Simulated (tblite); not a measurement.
# CH$_{9}$ClSi$_{3}$: geometry relaxation

The run: geometry relaxation of CH$_{9}$ClSi$_{3}$, SMILES [SiH3]C([SiH3])([SiH3])Cl. Method and program: GFN2-xTB geometry optimisation, gas phase (tblite 0.8.0).

It belongs to a series of runs on one base structure; here: constitutional isomer.

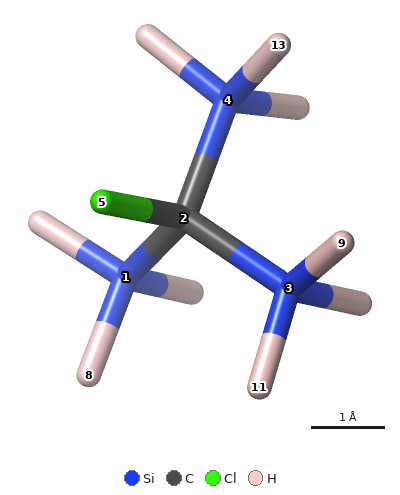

Figure 1. The starting structure (stick view, seen at a tilt; atoms are numbered from 1 in the order of the input). Bond lengths as drawn: C–Cl 1.79 Å, C–Si 1.81 to 1.82 Å and H–Si 1.48 to 1.51 Å.

**Input**
```
{"job": {"kind": "relax", "xc": "GFN2-xTB", "basis": "xTB"}, "charge": 0, "multiplicity": 1}
Si    -0.072800     1.287900    -1.120200
C     -0.216200     0.298400     0.389200
Si    -1.252300    -1.156500     0.056600
Si     1.451600    -0.285600     0.841600
Cl    -0.906500     1.260300     1.725500
H      0.490000     0.524900    -2.259200
H      0.781600     2.489600    -0.932400
H     -1.399200     1.798400    -1.566400
H     -1.397900    -2.038700     1.242200
H     -0.728200    -1.999700    -1.041100
H     -2.641400    -0.761300    -0.347100
H      2.379700     0.828500     1.130700
H      1.427600    -1.135700     2.083600
H      2.083400    -1.111100    -0.225100
```

The first line tells a small driver script what to run in tblite; the rest is the geometry in Å.

Run as:
```bash
OMP_NUM_THREADS=1 python <driver script> task.json out
```

**The program's output**
```
step      E/eV     max force
  0    -447.23276    3.357
  1    -447.56056    1.350
  2    -447.64626    0.626
  3    -447.66721    0.479
  4    -447.68748    0.419
  5    -447.69964    0.481
  6    -447.70751    0.391
  7    -447.71266    0.213
  8    -447.71643    0.120
  9    -447.71983    0.147
 10    -447.72293    0.191
 11    -447.72575    0.158
 12    -447.72905    0.179
 13    -447.73365    0.210
 14    -447.73906    0.316
 15    -447.74354    0.285
 16    -447.74645    0.134
 17    -447.74789    0.071
 18    -447.74872    0.101
 19    -447.75024    0.182
 20    -447.75260    0.226
 21    -447.75541    0.189
 22    -447.75710    0.089
 23    -447.75757    0.031
 24    -447.75771    0.026
 25    -447.75784    0.025
 26    -447.75802    0.034
 27    -447.75824    0.036
 28    -447.75843    0.035
 29    -447.75854    0.025
 30    -447.75858    0.012
 31    -447.75859    0.005
```

**Trajectory as extended XYZ (Å, eV, eV/Å), 16 of the 32 frames kept, from step=0 to step=31**
```
14
Properties=species:S:1:pos:R:3:forces:R:3 step=0 energy=-447.23276
Si   -0.0728    1.2879   -1.1202   -0.0640   2.2030  -2.5320
C    -0.2162    0.2984    0.3892   -0.1240   0.2670   0.8580
Si   -1.2523   -1.1565    0.0566   -2.2940  -2.2570  -0.3260
Si    1.4516   -0.2856    0.8416    2.6180  -1.0360   1.2850
Cl   -0.9065    1.2603    1.7255   -0.1520   0.2180   0.2630
H     0.4900    0.5249   -2.2592   -0.0910   0.0290   0.3490
H     0.7816    2.4896   -0.9324   -0.1700  -0.3270   0.0830
H    -1.3992    1.7984   -1.5664    0.2940  -0.1830   0.2100
H    -1.3979   -2.0387    1.2422    0.1100   0.3020  -0.1950
H    -0.7282   -1.9997   -1.0411    0.0440   0.2660   0.1950
H    -2.6414   -0.7613   -0.3471    0.5220  -0.0220   0.1770
H     2.3797    0.8285    1.1307   -0.2540  -0.0900  -0.0750
H     1.4276   -1.1357    2.0836   -0.1190   0.3680  -0.5060
H     2.0834   -1.1111   -0.2251   -0.3190   0.2620   0.2140
14
Properties=species:S:1:pos:R:3:forces:R:3 step=2 energy=-447.64626
Si   -0.0758    1.3415   -1.1784   -0.0290   0.2180  -0.1540
C    -0.2130    0.2962    0.3956    0.2620  -0.3640  -0.4370
Si   -1.3101   -1.2097    0.0497   -0.2230  -0.1850   0.0110
Si    1.5162   -0.3117    0.8760    0.2730  -0.0470   0.1730
Cl   -0.9122    1.2686    1.7356   -0.0200   0.0370   0.0260
H     0.4885    0.5245   -2.2511    0.0220  -0.0470   0.0140
H     0.7799    2.4851   -0.9298    0.1520   0.2070   0.0560
H    -1.3961    1.7957   -1.5626   -0.2760   0.1090  -0.0720
H    -1.3957   -2.0334    1.2407   -0.0310  -0.1150   0.2140
H    -0.7260   -1.9933   -1.0372    0.0540   0.0160  -0.0260
H    -2.6316   -0.7610   -0.3432   -0.2470   0.0870  -0.0400
H     2.3758    0.8294    1.1298    0.1300   0.1950   0.0560
H     1.4247   -1.1277    2.0729   -0.0190  -0.1200   0.1930
H     2.0749   -1.1046   -0.2202   -0.0490   0.0080  -0.0140
14
Properties=species:S:1:pos:R:3:forces:R:3 step=4 energy=-447.68748
Si   -0.0783    1.3627   -1.1959   -0.0360  -0.0580   0.1600
C    -0.1978    0.2755    0.3720    0.0770  -0.1120  -0.1680
Si   -1.3319   -1.2284    0.0498    0.0960   0.1170   0.0610
Si    1.5417   -0.3178    0.8915   -0.1290   0.1210  -0.0180
Cl   -0.9126    1.2697    1.7354    0.1640  -0.2200  -0.3160
H     0.4895    0.5219   -2.2492    0.0120   0.0150  -0.0330
H     0.7886    2.4970   -0.9260    0.0800   0.1560   0.0160
H    -1.4120    1.8020   -1.5663   -0.1620   0.0990  -0.0570
H    -1.3975   -2.0395    1.2534   -0.0580  -0.0940   0.1430
H    -0.7227   -1.9917   -1.0383   -0.0060  -0.0370  -0.0250
H    -2.6453   -0.7558   -0.3450   -0.2190   0.0440  -0.0220
H     2.3833    0.8414    1.1332    0.1210   0.1280   0.0670
H     1.4233   -1.1341    2.0836    0.0180  -0.1200   0.2110
H     2.0711   -1.1034   -0.2204    0.0440  -0.0380  -0.0200
14
Properties=species:S:1:pos:R:3:forces:R:3 step=6 energy=-447.70751
Si   -0.0820    1.3733   -1.1988   -0.0230  -0.0090   0.0480
C    -0.1854    0.2581    0.3501   -0.0260   0.0350   0.0130
Si   -1.3411   -1.2341    0.0529    0.0100   0.0490   0.0180
Si    1.5509   -0.3157    0.9007   -0.0590   0.0210   0.0140
Cl   -0.9030    1.2572    1.7165    0.1530  -0.2090  -0.2930
H     0.4903    0.5223   -2.2495   -0.0300   0.1040   0.0010
H     0.7968    2.5114   -0.9233   -0.0700  -0.0110  -0.0200
H    -1.4286    1.8109   -1.5711    0.0630   0.0350   0.0170
H    -1.4021   -2.0474    1.2676   -0.0580   0.0280  -0.0280
H    -0.7218   -1.9927   -1.0396   -0.0800  -0.0250   0.0410
H    -2.6637   -0.7510   -0.3463    0.0170  -0.0410   0.0590
H     2.3937    0.8546    1.1391    0.0050  -0.0250   0.0490
H     1.4238   -1.1430    2.1000    0.0430   0.0430   0.0050
H     2.0714   -1.1044   -0.2206    0.0540   0.0060   0.0750
14
Properties=species:S:1:pos:R:3:forces:R:3 step=8 energy=-447.71643
Si   -0.0846    1.3762   -1.1965    0.0100   0.0390  -0.0810
C    -0.1809    0.2518    0.3402    0.0320  -0.0450  -0.0560
Si   -1.3433   -1.2328    0.0552   -0.0480  -0.0620  -0.0280
Si    1.5504   -0.3133    0.9046    0.0710  -0.0460   0.0140
Cl   -0.8900    1.2397    1.6913    0.0070  -0.0100  -0.0200
H     0.4887    0.5294   -2.2498   -0.0300   0.1060  -0.0110
H     0.7956    2.5169   -0.9233   -0.1010  -0.0470  -0.0080
H    -1.4316    1.8171   -1.5719    0.0950   0.0180   0.0460
H    -1.4079   -2.0487    1.2718   -0.0470   0.0740  -0.0670
H    -0.7269   -1.9950   -1.0375   -0.0920  -0.0260   0.0480
H    -2.6705   -0.7517   -0.3430    0.0770  -0.0450   0.0800
H     2.3982    0.8582    1.1448   -0.0570  -0.0780   0.0380
H     1.4268   -1.1439    2.1074    0.0310   0.0990  -0.0590
H     2.0753   -1.1044   -0.2155    0.0520   0.0220   0.1030
14
Properties=species:S:1:pos:R:3:forces:R:3 step=10 energy=-447.72293
Si   -0.0859    1.3799   -1.1992    0.0210  -0.0240  -0.0320
C    -0.1752    0.2437    0.3285    0.0650  -0.0880  -0.1000
Si   -1.3469   -1.2353    0.0550    0.0210  -0.0300  -0.0280
Si    1.5538   -0.3141    0.9077    0.0300  -0.0160  -0.0340
Cl   -0.8800    1.2261    1.6713   -0.0770   0.1050   0.1400
H     0.4857    0.5421   -2.2519    0.0150   0.0410  -0.1040
H     0.7877    2.5182   -0.9238   -0.0360   0.0270   0.0220
H    -1.4277    1.8234   -1.5693   -0.0040   0.0370   0.0290
H    -1.4157   -2.0446    1.2706   -0.0360   0.0340   0.0060
H    -0.7373   -1.9993   -1.0330   -0.0560  -0.0830  -0.0260
H    -2.6709   -0.7551   -0.3349   -0.0100   0.0030   0.0460
H     2.3977    0.8556    1.1521   -0.0340  -0.0230   0.0400
H     1.4313   -1.1378    2.1095    0.0060   0.0490   0.0120
H     2.0828   -1.1034   -0.2048    0.0940  -0.0330   0.0290
14
Properties=species:S:1:pos:R:3:forces:R:3 step=12 energy=-447.72905
Si   -0.0856    1.3824   -1.2049    0.0110  -0.0570   0.0270
C    -0.1657    0.2306    0.3113   -0.0190   0.0310   0.0420
Si   -1.3496   -1.2404    0.0528    0.0550   0.0250  -0.0100
Si    1.5598   -0.3163    0.9086   -0.0390   0.0090  -0.0450
Cl   -0.8752    1.2197    1.6610   -0.0290   0.0370   0.0500
H     0.4842    0.5577   -2.2625    0.0480  -0.0060  -0.1720
H     0.7774    2.5218   -0.9224    0.0260   0.0770   0.0430
H    -1.4243    1.8324   -1.5644   -0.0740   0.0370   0.0120
H    -1.4262   -2.0381    1.2703   -0.0170  -0.0170   0.0780
H    -0.7518   -2.0105   -1.0312   -0.0210  -0.1340  -0.0940
H    -2.6721   -0.7580   -0.3234   -0.0750   0.0430   0.0050
H     2.3947    0.8519    1.1624    0.0140   0.0590   0.0360
H     1.4360   -1.1281    2.1127   -0.0170  -0.0150   0.0790
H     2.0979   -1.1055   -0.1926    0.1360  -0.0890  -0.0510
14
Properties=species:S:1:pos:R:3:forces:R:3 step=14 energy=-447.73906
Si   -0.0841    1.3829   -1.2143    0.0040   0.0070  -0.0190
C    -0.1509    0.2105    0.2854   -0.1330   0.1840   0.2200
Si   -1.3510   -1.2486    0.0474   -0.0150  -0.0050  -0.0030
Si    1.5687   -0.3205    0.9068   -0.0060  -0.0180  -0.0020
Cl   -0.8690    1.2112    1.6464    0.0600  -0.0870  -0.1130
H     0.4853    0.5860   -2.2968    0.0250   0.0150  -0.1210
H     0.7606    2.5344   -0.9159    0.0440   0.0280   0.0410
H    -1.4240    1.8515   -1.5542   -0.0510  -0.0190   0.0130
H    -1.4464   -2.0274    1.2763    0.0320  -0.0290   0.0750
H    -0.7803   -2.0426   -1.0357   -0.0240  -0.1070  -0.0680
H    -2.6801   -0.7596   -0.3021   -0.0370   0.0560  -0.0310
H     2.3904    0.8502    1.1841    0.0280   0.0970  -0.0040
H     1.4428   -1.1116    2.1248   -0.0450  -0.0470   0.0610
H     2.1373   -1.1168   -0.1743    0.1170  -0.0760  -0.0490
14
Properties=species:S:1:pos:R:3:forces:R:3 step=17 energy=-447.74789
Si   -0.0817    1.3837   -1.2241    0.0030   0.0250  -0.0130
C    -0.1487    0.2075    0.2801    0.0050  -0.0120  -0.0190
Si   -1.3531   -1.2563    0.0426   -0.0250  -0.0130   0.0110
Si    1.5763   -0.3257    0.9047    0.0190  -0.0010   0.0180
Cl   -0.8617    1.2009    1.6306    0.0020  -0.0040  -0.0010
H     0.4873    0.6114   -2.3333   -0.0280   0.0640   0.0120
H     0.7509    2.5447   -0.9072    0.0250  -0.0450   0.0150
H    -1.4270    1.8631   -1.5444    0.0060  -0.0630   0.0100
H    -1.4580   -2.0204    1.2858    0.0620   0.0030  -0.0070
H    -0.8067   -2.0763   -1.0433   -0.0550   0.0010   0.0440
H    -2.6874   -0.7558   -0.2887    0.0370   0.0320  -0.0410
H     2.3874    0.8556    1.1993   -0.0240   0.0140  -0.0520
H     1.4434   -1.1020    2.1374   -0.0450  -0.0220  -0.0290
H     2.1783   -1.1310   -0.1618    0.0190   0.0200   0.0510
14
Properties=species:S:1:pos:R:3:forces:R:3 step=19 energy=-447.75024
Si   -0.0810    1.3860   -1.2263   -0.0050  -0.0340   0.0650
C    -0.1501    0.2089    0.2810    0.0800  -0.1060  -0.1240
Si   -1.3558   -1.2583    0.0431    0.0330   0.0480   0.0210
Si    1.5786   -0.3266    0.9060   -0.0470   0.0280  -0.0080
Cl   -0.8598    1.1981    1.6271   -0.0330   0.0460   0.0650
H     0.4854    0.6209   -2.3386   -0.0090   0.0350  -0.0120
H     0.7531    2.5420   -0.9040    0.0350  -0.0110   0.0170
H    -1.4278    1.8580   -1.5421   -0.0250  -0.0350   0.0010
H    -1.4528   -2.0198    1.2876    0.0440  -0.0010   0.0030
H    -0.8156   -2.0821   -1.0410   -0.0380  -0.0070   0.0250
H    -2.6853   -0.7511   -0.2917    0.0100   0.0300  -0.0330
H     2.3851    0.8593    1.1959   -0.0230   0.0030  -0.0400
H     1.4384   -1.1038    2.1371   -0.0340  -0.0150  -0.0220
H     2.1870   -1.1320   -0.1562    0.0120   0.0180   0.0420
14
Properties=species:S:1:pos:R:3:forces:R:3 step=21 energy=-447.75541
Si   -0.0794    1.3904   -1.2303   -0.0140  -0.0810   0.1090
C    -0.1431    0.1984    0.2665    0.0970  -0.1170  -0.1120
Si   -1.3615   -1.2622    0.0446    0.0750   0.0870   0.0140
Si    1.5840   -0.3282    0.9089   -0.0890   0.0340  -0.0300
Cl   -0.8535    1.1889    1.6146   -0.0260   0.0400   0.0530
H     0.4795    0.6588   -2.3644    0.0250  -0.0230  -0.0400
H     0.7562    2.5377   -0.8919    0.0400   0.0340   0.0240
H    -1.4316    1.8475   -1.5323   -0.0630   0.0090  -0.0040
H    -1.4415   -2.0147    1.2944    0.0100   0.0020   0.0210
H    -0.8521   -2.1081   -1.0339    0.0060  -0.0190  -0.0180
H    -2.6812   -0.7369   -0.2955   -0.0200   0.0240  -0.0050
H     2.3758    0.8690    1.1904   -0.0180   0.0000  -0.0110
H     1.4242   -1.1045    2.1380   -0.0180   0.0040  -0.0120
H     2.2236   -1.1364   -0.1312   -0.0050   0.0080   0.0110
14
Properties=species:S:1:pos:R:3:forces:R:3 step=23 energy=-447.75757
Si   -0.0791    1.3900   -1.2294   -0.0050  -0.0160   0.0100
C    -0.1351    0.1876    0.2538    0.0160  -0.0150   0.0010
Si   -1.3620   -1.2619    0.0454    0.0160   0.0080  -0.0100
Si    1.5844   -0.3282    0.9093   -0.0090  -0.0010  -0.0070
Cl   -0.8498    1.1837    1.6073    0.0110  -0.0100  -0.0130
H     0.4772    0.6795   -2.3803    0.0170  -0.0230  -0.0070
H     0.7580    2.5371   -0.8844    0.0080   0.0040   0.0200
H    -1.4357    1.8435   -1.5266   -0.0270   0.0040   0.0140
H    -1.4367   -2.0109    1.2987    0.0020   0.0200   0.0090
H    -0.8726   -2.1237   -1.0306    0.0170  -0.0060  -0.0160
H    -2.6798   -0.7289   -0.2960    0.0030   0.0160   0.0140
H     2.3698    0.8736    1.1884   -0.0200   0.0020  -0.0010
H     1.4165   -1.1034    2.1384   -0.0160   0.0140  -0.0100
H     2.2441   -1.1385   -0.1162   -0.0140   0.0040  -0.0050
14
Properties=species:S:1:pos:R:3:forces:R:3 step=25 energy=-447.75784
Si   -0.0795    1.3889   -1.2283    0.0000   0.0120  -0.0220
C    -0.1342    0.1868    0.2539   -0.0100   0.0130   0.0070
Si   -1.3607   -1.2610    0.0449   -0.0060  -0.0190  -0.0100
Si    1.5834   -0.3280    0.9089    0.0160  -0.0050   0.0020
Cl   -0.8494    1.1837    1.6073    0.0130  -0.0130  -0.0140
H     0.4784    0.6761   -2.3788    0.0050  -0.0080   0.0110
H     0.7586    2.5373   -0.8838   -0.0080  -0.0180   0.0130
H    -1.4372    1.8440   -1.5264    0.0020  -0.0080   0.0200
H    -1.4368   -2.0101    1.2988    0.0040   0.0230  -0.0010
H    -0.8695   -2.1223   -1.0316    0.0100   0.0000  -0.0060
H    -2.6797   -0.7285   -0.2953    0.0150   0.0130   0.0140
H     2.3690    0.8733    1.1883   -0.0170   0.0060  -0.0010
H     1.4161   -1.1028    2.1376   -0.0170   0.0080  -0.0020
H     2.2409   -1.1378   -0.1177   -0.0060  -0.0020  -0.0100
14
Properties=species:S:1:pos:R:3:forces:R:3 step=27 energy=-447.75824
Si   -0.0801    1.3880   -1.2286    0.0050   0.0140  -0.0260
C    -0.1331    0.1858    0.2536   -0.0190   0.0160  -0.0230
Si   -1.3592   -1.2613    0.0432   -0.0070  -0.0190  -0.0060
Si    1.5832   -0.3282    0.9081    0.0110  -0.0020  -0.0040
Cl   -0.8474    1.1819    1.6055    0.0020  -0.0020   0.0030
H     0.4804    0.6733   -2.3784   -0.0090   0.0100   0.0250
H     0.7594    2.5353   -0.8802   -0.0200  -0.0270   0.0020
H    -1.4400    1.8425   -1.5229    0.0280  -0.0140   0.0180
H    -1.4351   -2.0059    1.2998    0.0030   0.0130  -0.0040
H    -0.8671   -2.1229   -1.0335    0.0000   0.0060   0.0050
H    -2.6776   -0.7248   -0.2933    0.0150   0.0060   0.0070
H     2.3650    0.8745    1.1872   -0.0020   0.0160   0.0030
H     1.4119   -1.1012    2.1361   -0.0110  -0.0050   0.0160
H     2.2389   -1.1375   -0.1189    0.0050  -0.0100  -0.0150
14
Properties=species:S:1:pos:R:3:forces:R:3 step=29 energy=-447.75854
Si   -0.0801    1.3880   -1.2306    0.0030  -0.0030   0.0010
C    -0.1318    0.1840    0.2497   -0.0030  -0.0010  -0.0250
Si   -1.3586   -1.2629    0.0414    0.0030   0.0040   0.0010
Si    1.5840   -0.3288    0.9073   -0.0080   0.0020  -0.0080
Cl   -0.8446    1.1789    1.6021   -0.0050   0.0030   0.0080
H     0.4811    0.6766   -2.3807   -0.0060   0.0040   0.0090
H     0.7589    2.5320   -0.8753   -0.0090  -0.0050  -0.0020
H    -1.4413    1.8399   -1.5175    0.0150  -0.0040   0.0040
H    -1.4328   -2.0006    1.3013    0.0000  -0.0020   0.0030
H    -0.8701   -2.1271   -1.0342    0.0000   0.0040   0.0020
H    -2.6746   -0.7197   -0.2909    0.0000   0.0010  -0.0010
H     2.3601    0.8774    1.1865    0.0060   0.0120   0.0050
H     1.4062   -1.0995    2.1360   -0.0030  -0.0050   0.0130
H     2.2428   -1.1386   -0.1173    0.0060  -0.0090  -0.0120
14
Properties=species:S:1:pos:R:3:forces:R:3 step=31 energy=-447.75859
Si   -0.0799    1.3879   -1.2309    0.0020  -0.0030   0.0040
C    -0.1318    0.1836    0.2481    0.0020  -0.0030  -0.0010
Si   -1.3585   -1.2630    0.0413    0.0000   0.0030   0.0030
Si    1.5840   -0.3288    0.9070   -0.0020   0.0000  -0.0020
Cl   -0.8444    1.1785    1.6017   -0.0010  -0.0010   0.0000
H     0.4809    0.6775   -2.3809   -0.0010  -0.0030  -0.0020
H     0.7582    2.5316   -0.8749   -0.0010   0.0040   0.0000
H    -1.4407    1.8397   -1.5167    0.0020   0.0000   0.0000
H    -1.4328   -2.0001    1.3016    0.0010  -0.0020   0.0030
H    -0.8708   -2.1276   -1.0342    0.0010   0.0010   0.0000
H    -2.6744   -0.7193   -0.2905   -0.0020   0.0010  -0.0020
H     2.3599    0.8781    1.1869    0.0000   0.0020   0.0020
H     1.4057   -1.0993    2.1366   -0.0020   0.0020   0.0000
H     2.2439   -1.1392   -0.1174    0.0010  -0.0030  -0.0040
```

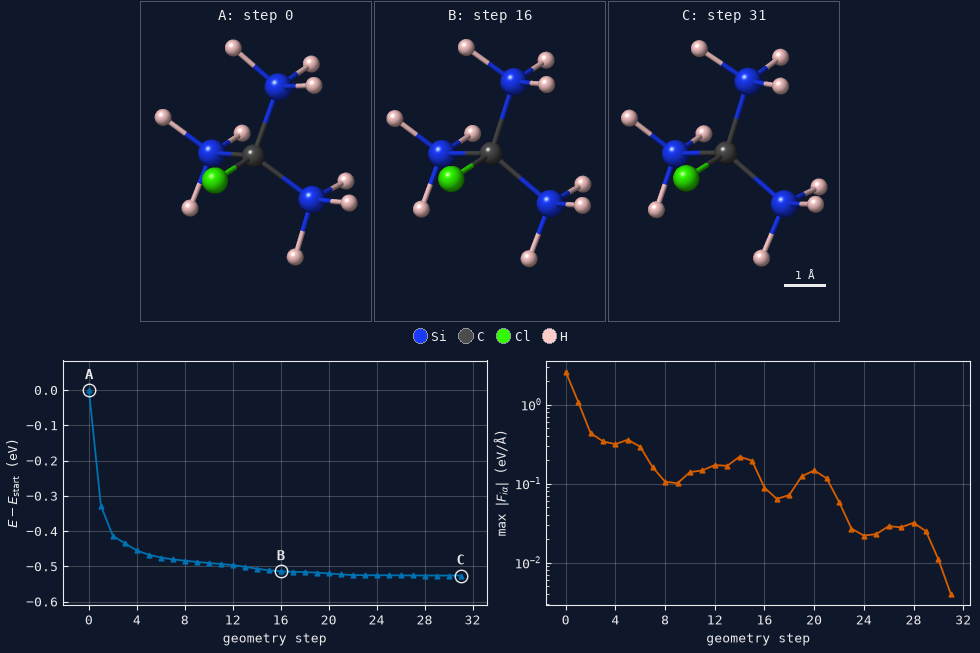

Figure 2. Frames of the relaxation (ball-and-stick view, seen at a tilt) above the curves, on which the letters mark them (steps are counted from 0).

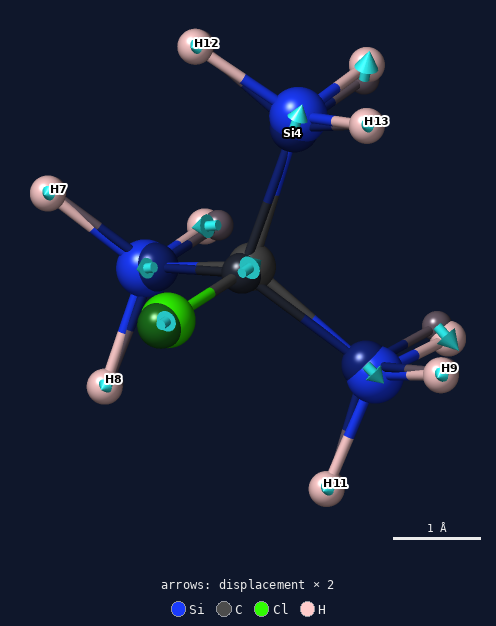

Figure 3. Start (faint) and end (solid) with the displacements as teal arrows, magnified 2 times (ball-and-stick view, seen at a tilt). The two geometries are laid on each other by the best rigid fit. The atom that moves furthest after the best rigid fit is C2 (0.20 Å). By element the largest moves are C 0.20 Å, H 0.20 Å, Cl 0.16 Å, Si 0.15 Å. Among the contacts that change: Si1–C2 1.811 → 1.908 Å, C2–Si3 1.817 → 1.908 Å, Si4–H13 1.505 → 1.462 Å, C2–Cl5 1.785 → 1.825 Å. Among the angles that change: Si1–C2–Cl5 111.1° → 104.0°, Si1–C2–Si4 108.0° → 114.4°, Si3–C2–Cl5 110.4° → 104.0°. The energy falls by 0.526 eV in 31 geometry steps. Largest force component: 2.6 eV/Å at the start, 0.004 eV/Å at the end. (Atoms are counted from 1 in the order of the input.)

**Key numbers**

```csv
quantity,value
outcome,converged
total energy,−447.7586 eV
hardware,"1 CPU thread, shared host"
peak memory,0.18 GiB
```

Time and hardware: the GFN2-xTB geometry optimisation behind this (14 atoms in its input) took 0.19 s (wall time) on one thread of Arm Neoverse V2. The machine was shared with other jobs, which can slow a run.
